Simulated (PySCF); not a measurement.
# Geometry relaxation, with input and output: BSi2NH6O3

BSi2NH6O3, multiplicity 3, computed with PBE0-D3(BJ)/def2-SVP geometry optimisation, gas phase (PySCF 2.14.0).

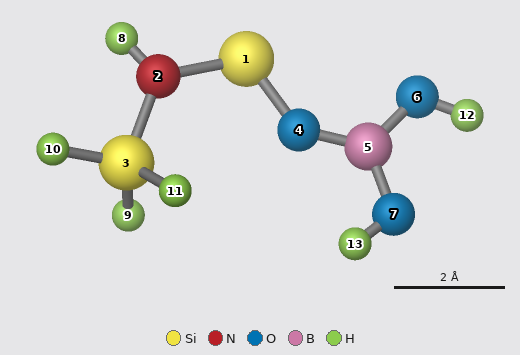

The structure as given in the input (ball-and-stick view, seen at a tilt; atoms are numbered from 1 in the order of the input). Bond lengths as drawn: B–O 1.31 to 1.38 Å, H–N 0.99 Å, H–O 0.95 to 0.97 Å, H–Si 1.44 to 1.48 Å, N–Si 1.73 to 1.75 Å and O–Si 1.64 Å.

Input
```
{"job": {"xc": "PBE0", "basis": "def2-SVP", "d3": "d3bj", "grid": 2, "kind": "geom", "shake": 0.01}, "charge": 0, "multiplicity": 3}
Si    -1.042445     1.210134    -0.105222
N     -1.860120    -0.042543    -1.015335
Si    -1.100495    -1.502654    -1.550059
O      0.347447     0.605895     0.513249
B      1.274468     0.988485     1.350455
O      1.228633     2.240538     1.915594
O      2.322843     0.156726     1.666933
H     -2.646120     0.287467    -1.525993
H      0.064234    -1.278500    -2.414850
H     -2.158129    -2.203548    -2.233195
H     -0.637041    -2.211449    -0.334279
H      1.972432     2.416764     2.511421
H      2.244501    -0.684687     1.228687
```

The first line tells a small driver script what to run in PySCF; the rest is the geometry in Å.

Launched with:
```bash
OMP_NUM_THREADS=1 python <driver script> task.json out
```

Output
```
step   0  E = -886.99963247  max force = 0.045976
step   1  E = -887.00670482  max force = 0.007101
step   2  E = -887.00684604  max force = 0.002585
step   3  E = -887.00699120  max force = 0.001599
step   4  E = -887.00718258  max force = 0.002009
step   5  E = -887.00749463  max force = 0.002165
step   6  E = -887.00975850  max force = 0.013254
step   7  E = -887.01050119  max force = 0.022821
step   8  E = -887.00712204  max force = 0.034009
step   9  E = -887.01125810  max force = 0.022919
step  10  E = -887.01354186  max force = 0.015303
step  11  E = -887.01601513  max force = 0.013682
step  12  E = -887.01771285  max force = 0.005961
step  13  E = -887.01794503  max force = 0.002790
step  14  E = -887.01803527  max force = 0.001269
step  15  E = -887.01807816  max force = 0.000820
step  16  E = -887.01811389  max force = 0.000721
step  17  E = -887.01813510  max force = 0.000628
step  18  E = -887.01815295  max force = 0.000565
step  19  E = -887.01818664  max force = 0.000883
step  20  E = -887.01823178  max force = 0.001105
step  21  E = -887.01825697  max force = 0.000694
step  22  E = -887.01826669  max force = 0.000362
optimisation converged
```

Trajectory as extended XYZ (Å, eV, eV/Å), 17 of the 23 frames kept, from step=0 to step=22
```
13
Properties=species:S:1:pos:R:3:forces:R:3 step=0 energy=-24136.48940
Si   -1.0425    1.2101   -0.1052   -1.1179   0.5348  -0.4834
N    -1.8601   -0.0425   -1.0153    0.6995   0.3386   0.6916
Si   -1.1005   -1.5027   -1.5501    0.2647   0.3940   0.7689
O     0.3474    0.6059    0.5132   -0.9310  -1.2286  -1.2162
B     1.2745    0.9885    1.3505    2.3642   0.9806   2.0016
O     1.2286    2.2405    1.9156    0.1621  -0.1918   0.0402
O     2.3228    0.1567    1.6669   -0.1481   0.6204   0.2379
H    -2.6461    0.2875   -1.5260   -0.8917   0.2483  -0.5758
H     0.0642   -1.2785   -2.4148    0.4184  -0.0198  -0.4173
H    -2.1581   -2.2035   -2.2332   -0.6025  -0.6961  -0.5750
H    -0.6370   -2.2115   -0.3343    0.1055  -0.2980   0.0678
H     1.9724    2.4168    2.5114   -0.2940  -0.1947  -0.2842
H     2.2445   -0.6847    1.2287   -0.0291  -0.4876  -0.2562
13
Properties=species:S:1:pos:R:3:forces:R:3 step=1 energy=-24136.68185
Si   -1.0555    1.2810   -0.1083    0.1967  -0.0750   0.0661
N    -1.8661    0.0243   -1.0170   -0.1009   0.0377  -0.0390
Si   -1.1252   -1.4747   -1.5185    0.1640  -0.0576  -0.0778
O     0.3563    0.6070    0.5185   -0.0709  -0.0152  -0.0549
B     1.3078    1.0556    1.3951   -0.3651  -0.0558  -0.2046
O     1.1930    2.3114    1.8930    0.0178   0.1610   0.0620
O     2.3360    0.2486    1.7616    0.1774  -0.1486   0.0241
H    -2.6962    0.3145   -1.5276    0.0288  -0.0555   0.0560
H     0.0464   -1.2855   -2.4381   -0.0211   0.0009   0.0593
H    -2.1590   -2.2573   -2.2564   -0.0815   0.0255  -0.0022
H    -0.6558   -2.2733   -0.3453   -0.0240   0.0631  -0.0016
H     1.9085    2.5167    2.4992    0.0793   0.0648   0.0877
H     2.2810   -0.6130    1.3347   -0.0005   0.0546   0.0249
13
Properties=species:S:1:pos:R:3:forces:R:3 step=3 energy=-24136.68964
Si   -1.0294    1.2726   -0.1270   -0.0076   0.0278  -0.0538
N    -1.8614    0.0170   -1.0186    0.0414   0.0411   0.0046
Si   -1.1225   -1.4775   -1.5391   -0.0409  -0.0145  -0.0199
O     0.3628    0.5929    0.5205    0.0359  -0.0382   0.0720
B     1.3012    1.0535    1.4021    0.0374   0.0216  -0.0133
O     1.1949    2.3211    1.8887    0.0385  -0.0518   0.0222
O     2.3384    0.2512    1.7814   -0.0655   0.0822   0.0008
H    -2.7106    0.2954   -1.4993   -0.0449  -0.0110   0.0297
H     0.0342   -1.2907   -2.4707    0.0145   0.0038  -0.0044
H    -2.1927   -2.2447   -2.2473    0.0210   0.0033   0.0020
H    -0.6392   -2.2556   -0.3622    0.0100  -0.0225   0.0064
H     1.9094    2.5338    2.4982   -0.0330  -0.0201  -0.0318
H     2.2863   -0.6138    1.3643   -0.0067  -0.0217  -0.0146
13
Properties=species:S:1:pos:R:3:forces:R:3 step=4 energy=-24136.69485
Si   -0.9931    1.2734   -0.1501   -0.0067   0.0231  -0.0980
N    -1.8471    0.0121   -1.0116    0.0508   0.0162  -0.0187
Si   -1.1301   -1.4825   -1.5670   -0.0435   0.0356   0.0091
O     0.3785    0.5851    0.5295    0.0363  -0.1033   0.0500
B     1.3098    1.0564    1.4106   -0.0017   0.0182   0.0447
O     1.1977    2.3335    1.8686    0.0653  -0.0149   0.0301
O     2.3345    0.2571    1.8284   -0.0716   0.0757  -0.0360
H    -2.7218    0.2822   -1.4492   -0.0597  -0.0134   0.0499
H    -0.0081   -1.2924   -2.5393    0.0124   0.0055  -0.0092
H    -2.2307   -2.2423   -2.2348    0.0254  -0.0062  -0.0017
H    -0.6020   -2.2648   -0.4115    0.0028  -0.0222  -0.0036
H     1.9020    2.5548    2.4860   -0.0106   0.0049  -0.0071
H     2.2818   -0.6172    1.4312    0.0010  -0.0192  -0.0095
13
Properties=species:S:1:pos:R:3:forces:R:3 step=6 energy=-24136.76494
Si   -0.8316    1.2195   -0.3160    0.1858  -0.2278  -0.0537
N    -1.8234   -0.0686   -0.9525   -0.1368   0.2351  -0.0538
Si   -1.1382   -1.4638   -1.7495    0.1916  -0.1154  -0.3484
O     0.3528    0.5392    0.6789   -0.3063   0.6815   0.1139
B     1.2834    1.1032    1.5094    0.2841  -0.1460  -0.1243
O     1.4549    2.4407    1.6815   -0.5322   0.1397  -0.3258
O     2.1232    0.2658    2.1617    0.3729  -0.5484   0.3937
H    -2.8148    0.1211   -1.0878    0.0971  -0.1243   0.1756
H    -0.3236   -1.0985   -2.9584   -0.0384   0.0036   0.1130
H    -2.2622   -2.3362   -2.1896   -0.1245  -0.0326   0.0138
H    -0.2505   -2.2490   -0.8373   -0.0534   0.0953   0.0411
H     2.1708    2.6391    2.2904    0.0333  -0.0836   0.0272
H     1.9305   -0.6572    1.9601    0.0270   0.1227   0.0276
13
Properties=species:S:1:pos:R:3:forces:R:3 step=7 energy=-24136.78515
Si   -0.6569    1.0978   -0.4263    0.1476  -0.4788   0.2933
N    -1.7557   -0.1695   -0.8976   -0.2030   0.3398  -0.0334
Si   -1.1963   -1.4770   -1.9102    0.3206  -0.1130  -0.6025
O     0.3565    0.5266    0.8135   -0.3365   1.1735  -0.3243
B     1.2914    1.1680    1.5851    0.3640  -0.3478  -0.1894
O     1.6730    2.4695    1.5318   -0.8048   0.3437  -0.6722
O     1.9694    0.3802    2.4373    0.5338  -0.9643   0.9940
H    -2.7592   -0.0210   -0.7791    0.2291  -0.1257   0.0665
H    -0.6477   -0.9684   -3.2194   -0.0681  -0.0579   0.1921
H    -2.3288   -2.3867   -2.2178   -0.2495  -0.0640   0.0487
H    -0.1152   -2.2977   -1.2753   -0.0724   0.1736   0.1161
H     2.3747    2.6699    2.1538    0.0613  -0.1188   0.0976
H     1.6662   -0.5363    2.3951    0.0779   0.2398   0.0135
13
Properties=species:S:1:pos:R:3:forces:R:3 step=8 energy=-24136.69320
Si   -0.5996    1.0254   -0.3925    0.8387  -0.4771   1.2310
N    -1.7906   -0.1453   -0.8453   -0.6762   0.0226   0.1155
Si   -1.2482   -1.4167   -1.9096    0.8483   0.0962  -1.1813
O     0.3828    0.4203    0.9112   -0.6533   0.4839  -0.7916
B     1.3764    1.0618    1.6170   -1.7488  -0.3453  -1.5606
O     1.6456    2.3345    1.3031    0.0370   0.8300  -0.3728
O     2.0106    0.4098    2.5749    0.9391  -1.3851   1.5809
H    -2.7903    0.0330   -0.6719    0.6061  -0.2265  -0.0088
H    -0.7073   -0.7565   -3.1728   -0.1274  -0.2818   0.3398
H    -2.2891   -2.3613   -2.3427   -0.6695  -0.0997   0.0748
H    -0.1509   -2.3203   -1.4147   -0.1101   0.3635   0.3210
H     2.3365    2.6759    1.8580    0.5461   0.4322   0.3518
H     1.6953   -0.5052    2.6763    0.1699   0.5872  -0.0998
13
Properties=species:S:1:pos:R:3:forces:R:3 step=10 energy=-24136.86789
Si   -0.6385    1.0855   -0.3648    0.4727  -0.4647   0.3970
N    -1.7364   -0.1487   -0.9043   -0.3734   0.2330   0.0086
Si   -1.2343   -1.4713   -1.9280    0.3289  -0.1190  -0.6192
O     0.4042    0.4692    0.8424   -0.3423   0.7869  -0.2399
B     1.3388    1.1213    1.6106   -0.3018  -0.2811  -0.5691
O     1.5862    2.4473    1.4900   -0.3537   0.2781  -0.3010
O     2.0595    0.3879    2.4780    0.4875  -0.6684   0.7367
H    -2.7365    0.0255   -0.7876    0.2298  -0.1700   0.0834
H    -0.6661   -0.9670   -3.2296   -0.0459  -0.0596   0.1815
H    -2.3963   -2.3415   -2.2554   -0.2304   0.0255   0.0843
H    -0.1938   -2.3503   -1.3051   -0.0439   0.1835   0.1279
H     2.2778    2.7420    2.0843    0.1280   0.0149   0.1228
H     1.8066   -0.5444    2.4604    0.0443   0.2410  -0.0131
13
Properties=species:S:1:pos:R:3:forces:R:3 step=11 energy=-24136.93519
Si   -0.5462    0.9892   -0.3554    0.1851  -0.3027   0.1479
N    -1.6879   -0.2000   -0.8999   -0.1179   0.2483   0.0340
Si   -1.2786   -1.4718   -2.0253    0.0458  -0.1732  -0.3477
O     0.4351    0.4244    0.9112   -0.0862   0.7036  -0.1436
B     1.3616    1.1272    1.6410    0.0756  -0.2336  -0.0123
O     1.6353    2.4440    1.4308   -0.3113   0.0245  -0.2829
O     2.0490    0.4613    2.6030    0.2455  -0.1895   0.3822
H    -2.6711   -0.0398   -0.6896    0.0565  -0.1025   0.0430
H    -0.7996   -0.9368   -3.3403    0.0011  -0.0015   0.0701
H    -2.5045   -2.2889   -2.2790   -0.0652   0.0273   0.0561
H    -0.2185   -2.3745   -1.4827    0.0070   0.0870   0.0581
H     2.3148    2.7827    2.0217   -0.0319  -0.1146   0.0080
H     1.7819   -0.4616    2.6554   -0.0041   0.0270  -0.0131
13
Properties=species:S:1:pos:R:3:forces:R:3 step=12 energy=-24136.98139
Si   -0.4369    0.8617   -0.3111    0.0007  -0.0735  -0.0595
N    -1.6197   -0.2633   -0.8923    0.0214   0.0712   0.0375
Si   -1.3402   -1.4564   -2.1447   -0.0832  -0.1074  -0.0103
O     0.4563    0.3656    1.0380    0.0382   0.3065  -0.0667
B     1.3928    1.1133    1.7007    0.1550  -0.1031   0.1964
O     1.6992    2.3799    1.2992   -0.1102  -0.0505  -0.0809
O     2.0340    0.5776    2.7805    0.0351   0.0743   0.0040
H    -2.5768   -0.1348   -0.5754   -0.0578  -0.0186  -0.0002
H    -0.9739   -0.8465   -3.4565    0.0207   0.0294  -0.0127
H    -2.6186   -2.2213   -2.3165    0.0489   0.0320   0.0171
H    -0.2532   -2.3933   -1.7350    0.0258   0.0102  -0.0182
H     2.3739    2.7915    1.8502   -0.0698  -0.1040  -0.0214
H     1.7346   -0.3187    2.9538   -0.0249  -0.0663   0.0148
13
Properties=species:S:1:pos:R:3:forces:R:3 step=14 energy=-24136.99016
Si   -0.4390    0.8560   -0.3212    0.0015  -0.0340   0.0543
N    -1.6225   -0.2752   -0.8868    0.0065  -0.0335   0.0142
Si   -1.3323   -1.4449   -2.1622    0.0114   0.0212  -0.0075
O     0.4211    0.3989    1.0626   -0.0230   0.0653  -0.0554
B     1.3883    1.1085    1.7183    0.0153  -0.0444  -0.0157
O     1.7556    2.3357    1.2558   -0.0107   0.0077  -0.0017
O     1.9886    0.5890    2.8276   -0.0170  -0.0241   0.0184
H    -2.5786   -0.1750   -0.5521    0.0106   0.0202  -0.0241
H    -1.0214   -0.7928   -3.4707   -0.0082  -0.0093   0.0025
H    -2.5811   -2.2536   -2.3118   -0.0103  -0.0100   0.0031
H    -0.1913   -2.3386   -1.8036   -0.0001   0.0093   0.0023
H     2.4450    2.7301    1.7979    0.0158   0.0135   0.0110
H     1.6389   -0.2829    3.0372    0.0083   0.0183  -0.0013
13
Properties=species:S:1:pos:R:3:forces:R:3 step=15 energy=-24136.99133
Si   -0.4605    0.8764   -0.3257    0.0055  -0.0310   0.0373
N    -1.6294   -0.2708   -0.8899    0.0017  -0.0302  -0.0023
Si   -1.3188   -1.4431   -2.1583    0.0225   0.0422  -0.0016
O     0.4069    0.4232    1.0514   -0.0306  -0.0151  -0.0139
B     1.3850    1.1072    1.7160   -0.0335   0.0116  -0.0401
O     1.7679    2.3335    1.2652    0.0303   0.0131   0.0201
O     1.9725    0.5701    2.8237   -0.0111  -0.0320   0.0067
H    -2.5901   -0.1757   -0.5674    0.0120   0.0211  -0.0122
H    -1.0245   -0.7948   -3.4726   -0.0150  -0.0123  -0.0011
H    -2.5512   -2.2781   -2.2954   -0.0114  -0.0178  -0.0032
H    -0.1558   -2.3060   -1.7960   -0.0042   0.0023   0.0044
H     2.4612    2.7112    1.8141    0.0247   0.0306   0.0077
H     1.6082   -0.2975    3.0258    0.0091   0.0178  -0.0018
13
Properties=species:S:1:pos:R:3:forces:R:3 step=16 energy=-24136.99230
Si   -0.4711    0.8845   -0.3341    0.0043  -0.0039   0.0257
N    -1.6280   -0.2774   -0.8925   -0.0034  -0.0371  -0.0077
Si   -1.3100   -1.4420   -2.1662    0.0234   0.0314  -0.0033
O     0.3902    0.4531    1.0506   -0.0169  -0.0312  -0.0017
B     1.3802    1.1141    1.7202   -0.0229   0.0334  -0.0324
O     1.8037    2.3283    1.2726    0.0139  -0.0046   0.0108
O     1.9405    0.5640    2.8356    0.0023  -0.0279   0.0183
H    -2.5897   -0.1902   -0.5706    0.0090   0.0255  -0.0132
H    -1.0566   -0.7906   -3.4876   -0.0166  -0.0095   0.0001
H    -2.5220   -2.3102   -2.2808   -0.0080  -0.0124  -0.0022
H    -0.1177   -2.2719   -1.8228   -0.0051   0.0041   0.0066
H     2.5015    2.6859    1.8297    0.0145   0.0197   0.0020
H     1.5504   -0.2923    3.0369    0.0054   0.0126  -0.0030
13
Properties=species:S:1:pos:R:3:forces:R:3 step=18 energy=-24136.99337
Si   -0.4780    0.8878   -0.3324    0.0038   0.0240  -0.0261
N    -1.6255   -0.2803   -0.8994    0.0053  -0.0056   0.0122
Si   -1.3017   -1.4365   -2.1781   -0.0100  -0.0188   0.0040
O     0.3749    0.4707    1.0587    0.0131  -0.0274   0.0291
B     1.3757    1.1146    1.7299    0.0071   0.0158   0.0197
O     1.8312    2.3179    1.2842   -0.0038  -0.0072  -0.0044
O     1.9161    0.5538    2.8510    0.0066   0.0178  -0.0143
H    -2.5908   -0.1837   -0.5924   -0.0121   0.0126  -0.0103
H    -1.0991   -0.7899   -3.5101   -0.0039   0.0040  -0.0050
H    -2.4902   -2.3422   -2.2657    0.0098   0.0052   0.0022
H    -0.0803   -2.2279   -1.8495    0.0054   0.0063  -0.0032
H     2.5333    2.6638    1.8441   -0.0133  -0.0139  -0.0063
H     1.5056   -0.2928    3.0507   -0.0079  -0.0129   0.0025
13
Properties=species:S:1:pos:R:3:forces:R:3 step=19 energy=-24136.99428
Si   -0.4739    0.8847   -0.3283    0.0049   0.0354  -0.0454
N    -1.6228   -0.2784   -0.9049    0.0119   0.0168   0.0265
Si   -1.2968   -1.4276   -2.1889   -0.0288  -0.0439   0.0054
O     0.3635    0.4707    1.0727    0.0223  -0.0235   0.0383
B     1.3714    1.1071    1.7413    0.0147  -0.0113   0.0396
O     1.8448    2.3002    1.2879   -0.0102   0.0030  -0.0148
O     1.9012    0.5461    2.8680    0.0022   0.0360  -0.0305
H    -2.5916   -0.1641   -0.6155   -0.0187   0.0002  -0.0104
H    -1.1424   -0.7843   -3.5289    0.0059   0.0096  -0.0058
H    -2.4618   -2.3662   -2.2520    0.0139   0.0120   0.0052
H    -0.0488   -2.1823   -1.8771    0.0108   0.0086  -0.0098
H     2.5506    2.6428    1.8452   -0.0184  -0.0244  -0.0036
H     1.4781   -0.2932    3.0713   -0.0105  -0.0186   0.0052
13
Properties=species:S:1:pos:R:3:forces:R:3 step=21 energy=-24136.99620
Si   -0.4388    0.8737   -0.3220    0.0055   0.0159  -0.0221
N    -1.6059   -0.2628   -0.9201    0.0053   0.0357   0.0156
Si   -1.2944   -1.4024   -2.2165   -0.0218  -0.0338   0.0031
O     0.3460    0.4441    1.1079    0.0185  -0.0065   0.0087
B     1.3607    1.0753    1.7719   -0.0188  -0.0328   0.0279
O     1.8546    2.2511    1.2968    0.0001   0.0187  -0.0218
O     1.8739    0.5282    2.9122   -0.0012   0.0145  -0.0147
H    -2.5789   -0.0984   -0.6699   -0.0081  -0.0168  -0.0040
H    -1.2745   -0.7706   -3.5720    0.0117   0.0071  -0.0001
H    -2.3924   -2.4197   -2.2030    0.0049   0.0080   0.0073
H     0.0223   -2.0567   -1.9715    0.0073   0.0058  -0.0108
H     2.5638    2.5937    1.8491   -0.0027  -0.0116   0.0065
H     1.4349   -0.3002    3.1279   -0.0006  -0.0041   0.0043
13
Properties=species:S:1:pos:R:3:forces:R:3 step=22 energy=-24136.99646
Si   -0.4244    0.8741   -0.3253   -0.0015  -0.0054   0.0002
N    -1.5977   -0.2550   -0.9252   -0.0035   0.0186  -0.0031
Si   -1.2963   -1.3977   -2.2219   -0.0002  -0.0003   0.0032
O     0.3484    0.4323    1.1091    0.0076  -0.0020  -0.0037
B     1.3576    1.0667    1.7775   -0.0151  -0.0111   0.0006
O     1.8492    2.2437    1.3013    0.0050   0.0073  -0.0040
O     1.8692    0.5244    2.9202   -0.0023  -0.0016   0.0022
H    -2.5704   -0.0868   -0.6754    0.0022  -0.0086  -0.0002
H    -1.3050   -0.7690   -3.5795    0.0029  -0.0014   0.0003
H    -2.3818   -2.4268   -2.1852   -0.0012  -0.0004   0.0025
H     0.0338   -2.0324   -1.9988    0.0006   0.0012  -0.0030
H     2.5554    2.5872    1.8568    0.0033   0.0015   0.0035
H     1.4332   -0.3055    3.1371    0.0021   0.0023   0.0015
```

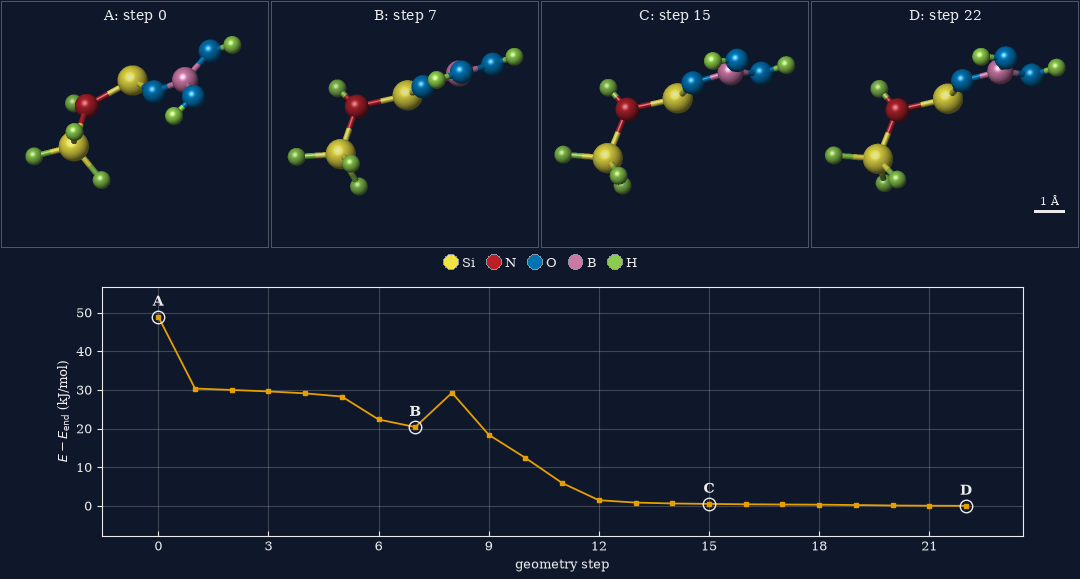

Frames of the relaxation (ball-and-stick view, seen at a tilt) above the curves, on which the letters mark them (steps are counted from 0).

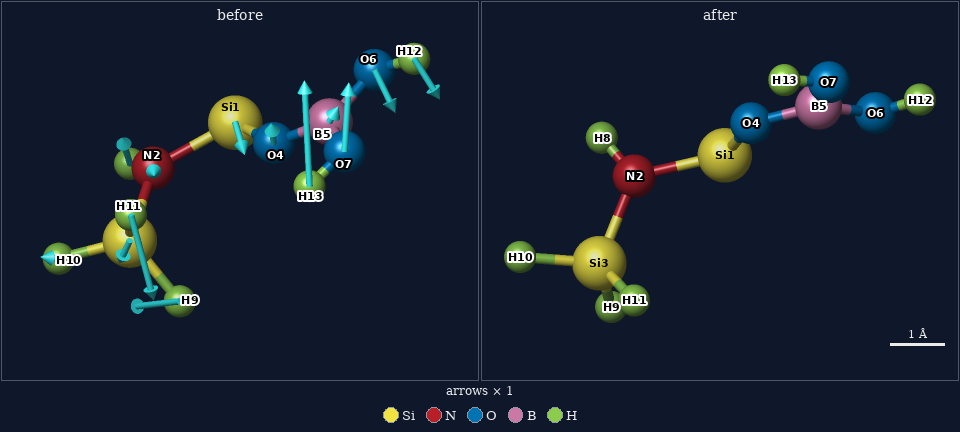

Before (left) and after (right) the relaxation, at one scale (ball-and-stick view, seen at a tilt). The teal arrows give the displacements, at true length. Over 22 geometry steps the energy falls by 48.9 kJ/mol. Largest force component: 2.4 eV/Å at the start, 0.019 eV/Å at the end. H13 moves most after the best rigid fit: 2.04 Å. By element the largest moves are H 2.04 Å, O 1.32 Å, Si 0.75 Å, N 0.41 Å, B 0.40 Å. Distances before and after: O4–B5 1.306 → 1.367 Å, Si3–H10 1.441 → 1.496 Å, Si1–O4 1.637 → 1.688 Å, Si3–H9 1.468 → 1.496 Å. Among the angles that change: Si1–O4–B5 137.4° → 129.2°, N2–Si1–O4 109.2° → 115.7°, H9–Si3–H10 112.2° → 107.9°. (Atoms are counted from 1 in the order of the input.)

Key numbers

```csv
quantity,value
outcome,converged
total energy,−887.018267 hartree
⟨S²⟩,2.003
dipole moment,1.05 D
point group,C1
hardware,"1 CPU thread, shared host"
wall time,7.5 min
peak memory,0.7 GiB
```

Hardware: one thread of Arm Neoverse V1. The machine was shared with other jobs.
